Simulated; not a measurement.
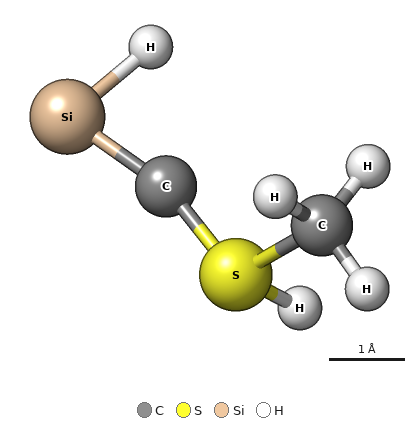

**Figure 1.** The structure as given in the input (ball-and-stick view, seen at a tilt).

# Molecular dynamics, with input and output: C₂H₅SSi (charge +1) (part 1 of 3)

The run: molecular dynamics of C₂H₅SSi, charge +1. Method and program: RKS PBE0-D4/def2-SVP.

It belongs to a series of runs on one base structure; here: dynamics from the highest image of the converged band.

### Input file
```yaml
crystal:
  periodic: [false, false, false]
  atoms:
    - { symbol: C, position_ang: [-0.268647, 0.899789, -1.172322] }
    - { symbol: S, position_ang: [0.674332, -0.513587, -0.549204] }
    - { symbol: C, position_ang: [0.556337, -0.669361, 1.09042] }
    - { symbol: Si, position_ang: [0.916224, -0.804283, 2.747773] }
    - { symbol: H, position_ang: [0.219047, 1.792773, -0.758912] }
    - { symbol: H, position_ang: [-1.315964, 0.825972, -0.85444] }
    - { symbol: H, position_ang: [-0.169224, 0.878766, -2.267341] }
    - { symbol: H, position_ang: [-0.001649, -1.563378, -1.106161] }
    - { symbol: H, position_ang: [-0.610477, -0.846701, 2.870187] }
total_charge: 1
basis:
  gaussian: { orbitals: def2-SVP }
hamiltonian:
  xc: pbe0
  dispersion: d4
md:
  timestep: 0.5
  n_steps: 200
  ensemble: nve
  temperature: 300.0
  initial_velocities: maxwell_boltzmann
  seed: 10516
```

Machine: 2 threads of Intel Xeon (Sapphire Rapids), 16 GiB of memory available, shared host.

Run as:
```bash
dft run input.yaml --threads 2 --pin off --max-ram 3072MiB --backend cpu --events-out ev --progress --plain --runs-dir out
```

### The program's output
```
Engine: dft, x86_64-unknown-linux-gnu
Functional definition: PBE0
  parameter a = 0.25
  parameter kappa = 0.804
  parameter beta = 0.06672455060314922
  exchange = (1 - a)*pbe_x(kappa = kappa, mu = beta*pi^2/3) + a*exact_x
  correlation = pbe_c(beta = beta)
951 factors; integrals over basis functions are off by at most 3.9e-4 eV
mean field evaluation 1: about -20821.0090 eV, gradient 8.0e1 eV
mean field evaluation 2: about -20767.9889 eV, gradient 1.3e2 eV
mean field evaluation 4: about -20837.8177 eV, gradient 2.4e1 eV
mean field evaluation 8: about -20839.5790 eV, gradient 1.5e-1 eV
mean field evaluation 16: about -20839.5959 eV, gradient 5.0e-5 eV
mean field -20839.59592063 eV, -765.8410244977 hartree, gradient 8.3e-6 eV, S^2 0.000000; 0 other end points of the search recorded, 0 dependent functions left out
the calculation of the forces begins
reference -20839.59594637 eV, -765.8410254436 hartree; 23, 23 occupied and 66, 66 virtual orbitals, 951 factors
md step     0: t =     0.00 fs  T =   300.0 K  F+E_penalty+E_count = -20839.75100029 eV  E_kin = 0.271446 eV  conserved = -20839.47955430 eV  (30 SCF iters)
these checks for a lower state are left out or cut short: starts, cluster_reference, orbital_swaps, neighbouring_geometries, increment
951 factors; integrals over basis functions are off by at most 3.9e-4 eV
mean field -20839.59055624 eV, -765.8408273601 hartree, gradient 1.6e-5 eV, S^2 0.000000; 0 other end points of the search recorded, 0 dependent functions left out
the calculation of the forces begins
reference -20839.59058192 eV, -765.8408283038 hartree; 23, 23 occupied and 66, 66 virtual orbitals, 951 factors
md step     1: t =     0.50 fs  T =   294.2 K  F+E_penalty+E_count = -20839.74564461 eV  E_kin = 0.266160 eV  conserved = -20839.47948449 eV  (33 SCF iters)
[... from here on the SCF iterations and repeated set-up lines of each step are left out, up to the last step ...]
md step     2: t =     1.00 fs  T =   278.4 K  F+E_penalty+E_count = -20839.73112990 eV  E_kin = 0.251879 eV  conserved = -20839.47925105 eV  (32 SCF iters)
md step     3: t =     1.50 fs  T =   256.6 K  F+E_penalty+E_count = -20839.71115148 eV  E_kin = 0.232222 eV  conserved = -20839.47892970 eV  (33 SCF iters)
md step     4: t =     2.00 fs  T =   234.4 K  F+E_penalty+E_count = -20839.69072521 eV  E_kin = 0.212081 eV  conserved = -20839.47864423 eV  (33 SCF iters)
md step     5: t =     2.50 fs  T =   216.4 K  F+E_penalty+E_count = -20839.67428298 eV  E_kin = 0.195772 eV  conserved = -20839.47851071 eV  (27 SCF iters)
md step     6: t =     3.00 fs  T =   204.8 K  F+E_penalty+E_count = -20839.66391328 eV  E_kin = 0.185340 eV  conserved = -20839.47857308 eV  (27 SCF iters)
md step     7: t =     3.50 fs  T =   198.8 K  F+E_penalty+E_count = -20839.65868429 eV  E_kin = 0.179903 eV  conserved = -20839.47878122 eV  (27 SCF iters)
md step     8: t =     4.00 fs  T =   194.9 K  F+E_penalty+E_count = -20839.65539322 eV  E_kin = 0.176370 eV  conserved = -20839.47902309 eV  (33 SCF iters)
md step     9: t =     4.50 fs  T =   189.1 K  F+E_penalty+E_count = -20839.65026052 eV  E_kin = 0.171072 eV  conserved = -20839.47918829 eV  (32 SCF iters)
md step    10: t =     5.00 fs  T =   178.4 K  F+E_penalty+E_count = -20839.64063673 eV  E_kin = 0.161421 eV  conserved = -20839.47921583 eV  (31 SCF iters)
md step    11: t =     5.50 fs  T =   162.3 K  F+E_penalty+E_count = -20839.62598596 eV  E_kin = 0.146880 eV  conserved = -20839.47910590 eV  (32 SCF iters)
md step    12: t =     6.00 fs  T =   142.6 K  F+E_penalty+E_count = -20839.60792923 eV  E_kin = 0.129025 eV  conserved = -20839.47890453 eV  (26 SCF iters)
md step    13: t =     6.50 fs  T =   122.5 K  F+E_penalty+E_count = -20839.58955529 eV  E_kin = 0.110876 eV  conserved = -20839.47867899 eV  (26 SCF iters)
md step    14: t =     7.00 fs  T =   106.0 K  F+E_penalty+E_count = -20839.57437128 eV  E_kin = 0.095875 eV  conserved = -20839.47849597 eV  (26 SCF iters)
md step    15: t =     7.50 fs  T =    96.0 K  F+E_penalty+E_count = -20839.56524163 eV  E_kin = 0.086836 eV  conserved = -20839.47840572 eV  (27 SCF iters)
md step    16: t =     8.00 fs  T =    94.1 K  F+E_penalty+E_count = -20839.56357804 eV  E_kin = 0.085145 eV  conserved = -20839.47843300 eV  (26 SCF iters)
md step    17: t =     8.50 fs  T =    99.9 K  F+E_penalty+E_count = -20839.56894613 eV  E_kin = 0.090375 eV  conserved = -20839.47857118 eV  (27 SCF iters)
md step    18: t =     9.00 fs  T =   110.9 K  F+E_penalty+E_count = -20839.57917024 eV  E_kin = 0.100386 eV  conserved = -20839.47878406 eV  (27 SCF iters)
md step    19: t =     9.50 fs  T =   123.7 K  F+E_penalty+E_count = -20839.59091543 eV  E_kin = 0.111903 eV  conserved = -20839.47901268 eV  (27 SCF iters)
md step    20: t =    10.00 fs  T =   134.2 K  F+E_penalty+E_count = -20839.60063493 eV  E_kin = 0.121449 eV  conserved = -20839.47918630 eV  (30 SCF iters)
md step    21: t =    10.50 fs  T =   139.7 K  F+E_penalty+E_count = -20839.60568521 eV  E_kin = 0.126444 eV  conserved = -20839.47924126 eV  (26 SCF iters)
md step    22: t =    11.00 fs  T =   139.4 K  F+E_penalty+E_count = -20839.60530773 eV  E_kin = 0.126163 eV  conserved = -20839.47914509 eV  (25 SCF iters)
md step    23: t =    11.50 fs  T =   135.0 K  F+E_penalty+E_count = -20839.60109996 eV  E_kin = 0.122180 eV  conserved = -20839.47891953 eV  (27 SCF iters)
md step    24: t =    12.00 fs  T =   130.4 K  F+E_penalty+E_count = -20839.59663578 eV  E_kin = 0.117989 eV  conserved = -20839.47864685 eV  (27 SCF iters)
md step    25: t =    12.50 fs  T =   130.1 K  F+E_penalty+E_count = -20839.59617467 eV  E_kin = 0.117733 eV  conserved = -20839.47844141 eV  (26 SCF iters)
md step    26: t =    13.00 fs  T =   137.6 K  F+E_penalty+E_count = -20839.60290346 eV  E_kin = 0.124509 eV  conserved = -20839.47839478 eV  (26 SCF iters)
md step    27: t =    13.50 fs  T =   153.7 K  F+E_penalty+E_count = -20839.61754993 eV  E_kin = 0.139026 eV  conserved = -20839.47852398 eV  (27 SCF iters)
md step    28: t =    14.00 fs  T =   176.1 K  F+E_penalty+E_count = -20839.63812080 eV  E_kin = 0.159357 eV  conserved = -20839.47876360 eV  (26 SCF iters)
md step    29: t =    14.50 fs  T =   201.0 K  F+E_penalty+E_count = -20839.66088476 eV  E_kin = 0.181879 eV  conserved = -20839.47900572 eV  (32 SCF iters)
md step    30: t =    15.00 fs  T =   224.2 K  F+E_penalty+E_count = -20839.68202397 eV  E_kin = 0.202870 eV  conserved = -20839.47915425 eV  (31 SCF iters)
md step    31: t =    15.50 fs  T =   243.1 K  F+E_penalty+E_count = -20839.69913225 eV  E_kin = 0.219971 eV  conserved = -20839.47916148 eV  (31 SCF iters)
md step    32: t =    16.00 fs  T =   257.5 K  F+E_penalty+E_count = -20839.71199166 eV  E_kin = 0.232958 eV  conserved = -20839.47903411 eV  (31 SCF iters)
md step    33: t =    16.50 fs  T =   269.3 K  F+E_penalty+E_count = -20839.72250637 eV  E_kin = 0.243688 eV  conserved = -20839.47881854 eV  (31 SCF iters)
md step    34: t =    17.00 fs  T =   282.3 K  F+E_penalty+E_count = -20839.73400110 eV  E_kin = 0.255422 eV  conserved = -20839.47857898 eV  (31 SCF iters)
md step    35: t =    17.50 fs  T =   300.4 K  F+E_penalty+E_count = -20839.75021927 eV  E_kin = 0.271842 eV  conserved = -20839.47837689 eV  (31 SCF iters)
md step    36: t =    18.00 fs  T =   327.2 K  F+E_penalty+E_count = -20839.77434781 eV  E_kin = 0.296092 eV  conserved = -20839.47825554 eV  (31 SCF iters)
md step    37: t =    18.50 fs  T =   364.8 K  F+E_penalty+E_count = -20839.80831993 eV  E_kin = 0.330088 eV  conserved = -20839.47823149 eV  (31 SCF iters)
md step    38: t =    19.00 fs  T =   413.6 K  F+E_penalty+E_count = -20839.85254180 eV  E_kin = 0.374248 eV  conserved = -20839.47829367 eV  (31 SCF iters, 3 dispersion substeps)
md step    39: t =    19.50 fs  T =   472.7 K  F+E_penalty+E_count = -20839.90607442 eV  E_kin = 0.427669 eV  conserved = -20839.47840577 eV  (31 SCF iters, 3 dispersion substeps)
md step    40: t =    20.00 fs  T =   540.1 K  F+E_penalty+E_count = -20839.96721529 eV  E_kin = 0.488701 eV  conserved = -20839.47851449 eV  (30 SCF iters, 3 dispersion substeps)
md step    41: t =    20.50 fs  T =   614.3 K  F+E_penalty+E_count = -20840.03435659 eV  E_kin = 0.555796 eV  conserved = -20839.47856057 eV  (28 SCF iters, 3 dispersion substeps)
md step    42: t =    21.00 fs  T =   694.6 K  F+E_penalty+E_count = -20840.10694177 eV  E_kin = 0.628448 eV  conserved = -20839.47849338 eV  (30 SCF iters, 3 dispersion substeps)
md step    43: t =    21.50 fs  T =   782.4 K  F+E_penalty+E_count = -20840.18626630 eV  E_kin = 0.707971 eV  conserved = -20839.47829527 eV  (30 SCF iters, 3 dispersion substeps)
md step    44: t =    22.00 fs  T =   881.7 K  F+E_penalty+E_count = -20840.27575475 eV  E_kin = 0.797747 eV  conserved = -20839.47800788 eV  (30 SCF iters, 3 dispersion substeps)
md step    45: t =    22.50 fs  T =   997.5 K  F+E_penalty+E_count = -20840.38030288 eV  E_kin = 0.902554 eV  conserved = -20839.47774904 eV  (30 SCF iters, 3 dispersion substeps)
md step    46: t =    23.00 fs  T =  1134.7 K  F+E_penalty+E_count = -20840.50440830 eV  E_kin = 1.026705 eV  conserved = -20839.47770308 eV  (30 SCF iters, 3 dispersion substeps)
md step    47: t =    23.50 fs  T =  1294.8 K  F+E_penalty+E_count = -20840.64963688 eV  E_kin = 1.171576 eV  conserved = -20839.47806097 eV  (29 SCF iters, 3 dispersion substeps)
md step    48: t =    24.00 fs  T =  1473.9 K  F+E_penalty+E_count = -20840.81265236 eV  E_kin = 1.333606 eV  conserved = -20839.47904634 eV  (29 SCF iters, 3 dispersion substeps)
md step    49: t =    24.50 fs  T =  1657.8 K  F+E_penalty+E_count = -20840.98077638 eV  E_kin = 1.499967 eV  conserved = -20839.48080927 eV  (30 SCF iters, 3 dispersion substeps)
md step    50: t =    25.00 fs  T =  1820.3 K  F+E_penalty+E_count = -20841.13037960 eV  E_kin = 1.647051 eV  conserved = -20839.48332819 eV  (30 SCF iters, 3 dispersion substeps)
md step    51: t =    25.50 fs  T =  1925.4 K  F+E_penalty+E_count = -20841.22832167 eV  E_kin = 1.742180 eV  conserved = -20839.48614162 eV  (30 SCF iters, 3 dispersion substeps)
md step    52: t =    26.00 fs  T =  1935.6 K  F+E_penalty+E_count = -20841.23926508 eV  E_kin = 1.751350 eV  conserved = -20839.48791544 eV  (29 SCF iters, 3 dispersion substeps)
md step    53: t =    26.50 fs  T =  1833.0 K  F+E_penalty+E_count = -20841.14509218 eV  E_kin = 1.658522 eV  conserved = -20839.48657017 eV  (29 SCF iters, 3 dispersion substeps)
md step    54: t =    27.00 fs  T =  1647.9 K  F+E_penalty+E_count = -20840.97236249 eV  E_kin = 1.491048 eV  conserved = -20839.48131438 eV  (30 SCF iters, 3 dispersion substeps)
md step    55: t =    27.50 fs  T =  1462.3 K  F+E_penalty+E_count = -20840.79877730 eV  E_kin = 1.323140 eV  conserved = -20839.47563755 eV  (30 SCF iters, 3 dispersion substeps)
md step    56: t =    28.00 fs  T =  1357.5 K  F+E_penalty+E_count = -20840.70340344 eV  E_kin = 1.228293 eV  conserved = -20839.47511030 eV  (30 SCF iters, 3 dispersion substeps)
md step    57: t =    28.50 fs  T =  1342.4 K  F+E_penalty+E_count = -20840.69442338 eV  E_kin = 1.214612 eV  conserved = -20839.47981181 eV  (30 SCF iters, 3 dispersion substeps)
md step    58: t =    29.00 fs  T =  1351.9 K  F+E_penalty+E_count = -20840.70758856 eV  E_kin = 1.223198 eV  conserved = -20839.48439035 eV  (30 SCF iters, 3 dispersion substeps)
md step    59: t =    29.50 fs  T =  1315.1 K  F+E_penalty+E_count = -20840.67543728 eV  E_kin = 1.189892 eV  conserved = -20839.48554490 eV  (30 SCF iters, 3 dispersion substeps)
md step    60: t =    30.00 fs  T =  1205.9 K  F+E_penalty+E_count = -20840.57521148 eV  E_kin = 1.091162 eV  conserved = -20839.48404979 eV  (28 SCF iters, 3 dispersion substeps)
md step    61: t =    30.50 fs  T =  1040.1 K  F+E_penalty+E_count = -20840.42292119 eV  E_kin = 0.941127 eV  conserved = -20839.48179445 eV  (30 SCF iters, 3 dispersion substeps)
md step    62: t =    31.00 fs  T =   849.4 K  F+E_penalty+E_count = -20840.24837684 eV  E_kin = 0.768511 eV  conserved = -20839.47986578 eV  (27 SCF iters, 3 dispersion substeps)
md step    63: t =    31.50 fs  T =   663.5 K  F+E_penalty+E_count = -20840.07889263 eV  E_kin = 0.600376 eV  conserved = -20839.47851650 eV  (27 SCF iters, 3 dispersion substeps)
md step    64: t =    32.00 fs  T =   504.9 K  F+E_penalty+E_count = -20839.93451105 eV  E_kin = 0.456877 eV  conserved = -20839.47763357 eV  (27 SCF iters, 3 dispersion substeps)
md step    65: t =    32.50 fs  T =   388.8 K  F+E_penalty+E_count = -20839.82885598 eV  E_kin = 0.351796 eV  conserved = -20839.47706023 eV  (28 SCF iters, 3 dispersion substeps)
md step    66: t =    33.00 fs  T =   325.2 K  F+E_penalty+E_count = -20839.77097955 eV  E_kin = 0.294267 eV  conserved = -20839.47671239 eV  (29 SCF iters, 3 dispersion substeps)
md step    67: t =    33.50 fs  T =   320.3 K  F+E_penalty+E_count = -20839.76637675 eV  E_kin = 0.289796 eV  conserved = -20839.47658104 eV  (29 SCF iters, 3 dispersion substeps)
md step    68: t =    34.00 fs  T =   376.2 K  F+E_penalty+E_count = -20839.81707457 eV  E_kin = 0.340382 eV  conserved = -20839.47669217 eV  (28 SCF iters, 3 dispersion substeps)
md step    69: t =    34.50 fs  T =   490.9 K  F+E_penalty+E_count = -20839.92127399 eV  E_kin = 0.444198 eV  conserved = -20839.47707564 eV  (28 SCF iters, 3 dispersion substeps)
md step    70: t =    35.00 fs  T =   657.8 K  F+E_penalty+E_count = -20840.07291646 eV  E_kin = 0.595151 eV  conserved = -20839.47776502 eV  (28 SCF iters, 3 dispersion substeps)
md step    71: t =    35.50 fs  T =   864.7 K  F+E_penalty+E_count = -20840.26121115 eV  E_kin = 0.782384 eV  conserved = -20839.47882726 eV  (30 SCF iters, 3 dispersion substeps)
md step    72: t =    36.00 fs  T =  1093.5 K  F+E_penalty+E_count = -20840.46983371 eV  E_kin = 0.989458 eV  conserved = -20839.48037620 eV  (30 SCF iters, 3 dispersion substeps)
md step    73: t =    36.50 fs  T =  1318.7 K  F+E_penalty+E_count = -20840.67567309 eV  E_kin = 1.193179 eV  conserved = -20839.48249398 eV  (31 SCF iters, 3 dispersion substeps)
md step    74: t =    37.00 fs  T =  1506.8 K  F+E_penalty+E_count = -20840.84836152 eV  E_kin = 1.363401 eV  conserved = -20839.48496009 eV  (29 SCF iters, 3 dispersion substeps)
md step    75: t =    37.50 fs  T =  1622.1 K  F+E_penalty+E_count = -20840.95451657 eV  E_kin = 1.467705 eV  conserved = -20839.48681111 eV  (30 SCF iters, 3 dispersion substeps)
md step    76: t =    38.00 fs  T =  1642.5 K  F+E_penalty+E_count = -20840.97243122 eV  E_kin = 1.486190 eV  conserved = -20839.48624086 eV  (30 SCF iters, 3 dispersion substeps)
md step    77: t =    38.50 fs  T =  1585.4 K  F+E_penalty+E_count = -20840.91662916 eV  E_kin = 1.434534 eV  conserved = -20839.48209546 eV  (30 SCF iters, 3 dispersion substeps)
md step    78: t =    39.00 fs  T =  1517.6 K  F+E_penalty+E_count = -20840.84994286 eV  E_kin = 1.373193 eV  conserved = -20839.47675006 eV  (31 SCF iters, 3 dispersion substeps)
md step    79: t =    39.50 fs  T =  1516.3 K  F+E_penalty+E_count = -20840.84739801 eV  E_kin = 1.371981 eV  conserved = -20839.47541693 eV  (30 SCF iters, 3 dispersion substeps)
md step    80: t =    40.00 fs  T =  1599.8 K  F+E_penalty+E_count = -20840.92702837 eV  E_kin = 1.447524 eV  conserved = -20839.47950399 eV  (29 SCF iters, 3 dispersion substeps)
md step    81: t =    40.50 fs  T =  1710.0 K  F+E_penalty+E_count = -20841.03181590 eV  E_kin = 1.547275 eV  conserved = -20839.48454070 eV  (30 SCF iters, 3 dispersion substeps)
md step    82: t =    41.00 fs  T =  1769.7 K  F+E_penalty+E_count = -20841.08783230 eV  E_kin = 1.601280 eV  conserved = -20839.48655199 eV  (30 SCF iters, 3 dispersion substeps)
md step    83: t =    41.50 fs  T =  1740.2 K  F+E_penalty+E_count = -20841.06012687 eV  E_kin = 1.574608 eV  conserved = -20839.48551874 eV  (30 SCF iters, 3 dispersion substeps)
md step    84: t =    42.00 fs  T =  1629.3 K  F+E_penalty+E_count = -20840.95740969 eV  E_kin = 1.474202 eV  conserved = -20839.48320759 eV  (31 SCF iters, 3 dispersion substeps)
md step    85: t =    42.50 fs  T =  1468.1 K  F+E_penalty+E_count = -20840.80929608 eV  E_kin = 1.328342 eV  conserved = -20839.48095422 eV  (30 SCF iters, 3 dispersion substeps)
md step    86: t =    43.00 fs  T =  1290.4 K  F+E_penalty+E_count = -20840.64685831 eV  E_kin = 1.167585 eV  conserved = -20839.47927367 eV  (30 SCF iters, 3 dispersion substeps)
md step    87: t =    43.50 fs  T =  1122.8 K  F+E_penalty+E_count = -20840.49416263 eV  E_kin = 1.015944 eV  conserved = -20839.47821855 eV  (30 SCF iters, 3 dispersion substeps)
md step    88: t =    44.00 fs  T =   982.5 K  F+E_penalty+E_count = -20840.36669205 eV  E_kin = 0.888998 eV  conserved = -20839.47769451 eV  (31 SCF iters, 3 dispersion substeps)
md step    89: t =    44.50 fs  T =   878.2 K  F+E_penalty+E_count = -20840.27219765 eV  E_kin = 0.794615 eV  conserved = -20839.47758219 eV  (31 SCF iters, 3 dispersion substeps)
md step    90: t =    45.00 fs  T =   811.6 K  F+E_penalty+E_count = -20840.21210858 eV  E_kin = 0.734362 eV  conserved = -20839.47774694 eV  (31 SCF iters, 3 dispersion substeps)
md step    91: t =    45.50 fs  T =   779.7 K  F+E_penalty+E_count = -20840.18351468 eV  E_kin = 0.705470 eV  conserved = -20839.47804466 eV  (31 SCF iters, 3 dispersion substeps)
md step    92: t =    46.00 fs  T =   777.2 K  F+E_penalty+E_count = -20840.18155531 eV  E_kin = 0.703208 eV  conserved = -20839.47834740 eV  (31 SCF iters, 3 dispersion substeps)
md step    93: t =    46.50 fs  T =   798.9 K  F+E_penalty+E_count = -20840.20146859 eV  E_kin = 0.722898 eV  conserved = -20839.47857101 eV  (31 SCF iters, 3 dispersion substeps)
md step    94: t =    47.00 fs  T =   841.2 K  F+E_penalty+E_count = -20840.23985537 eV  E_kin = 0.761155 eV  conserved = -20839.47870010 eV  (31 SCF iters, 3 dispersion substeps)
md step    95: t =    47.50 fs  T =   901.9 K  F+E_penalty+E_count = -20840.29482790 eV  E_kin = 0.816032 eV  conserved = -20839.47879629 eV  (31 SCF iters, 3 dispersion substeps)
md step    96: t =    48.00 fs  T =   979.2 K  F+E_penalty+E_count = -20840.36496239 eV  E_kin = 0.885981 eV  conserved = -20839.47898171 eV  (30 SCF iters, 3 dispersion substeps)
md step    97: t =    48.50 fs  T =  1069.9 K  F+E_penalty+E_count = -20840.44744967 eV  E_kin = 0.968039 eV  conserved = -20839.47941092 eV  (30 SCF iters, 3 dispersion substeps)
md step    98: t =    49.00 fs  T =  1166.8 K  F+E_penalty+E_count = -20840.53598311 eV  E_kin = 1.055741 eV  conserved = -20839.48024210 eV  (30 SCF iters, 3 dispersion substeps)
md step    99: t =    49.50 fs  T =  1256.8 K  F+E_penalty+E_count = -20840.61874266 eV  E_kin = 1.137151 eV  conserved = -20839.48159173 eV  (30 SCF iters, 3 dispersion substeps)
md step   100: t =    50.00 fs  T =  1319.4 K  F+E_penalty+E_count = -20840.67719846 eV  E_kin = 1.193791 eV  conserved = -20839.48340731 eV  (29 SCF iters, 3 dispersion substeps)
md step   101: t =    50.50 fs  T =  1329.1 K  F+E_penalty+E_count = -20840.68780298 eV  E_kin = 1.202614 eV  conserved = -20839.48518947 eV  (30 SCF iters, 3 dispersion substeps)
md step   102: t =    51.00 fs  T =  1265.2 K  F+E_penalty+E_count = -20840.63047711 eV  E_kin = 1.144793 eV  conserved = -20839.48568450 eV  (30 SCF iters, 3 dispersion substeps)
md step   103: t =    51.50 fs  T =  1131.6 K  F+E_penalty+E_count = -20840.50716812 eV  E_kin = 1.023901 eV  conserved = -20839.48326711 eV  (30 SCF iters, 3 dispersion substeps)
md step   104: t =    52.00 fs  T =   977.8 K  F+E_penalty+E_count = -20840.36268767 eV  E_kin = 0.884690 eV  conserved = -20839.47799739 eV  (30 SCF iters, 3 dispersion substeps)
```

Cost: the PBE0-D4/def2-SVP dynamics run behind this (9 atoms in its input) needed 4.5 min (wall time) on 2 threads of Intel Xeon Platinum 8488C (Sapphire Rapids). The machine was shared, and the program was a development build.
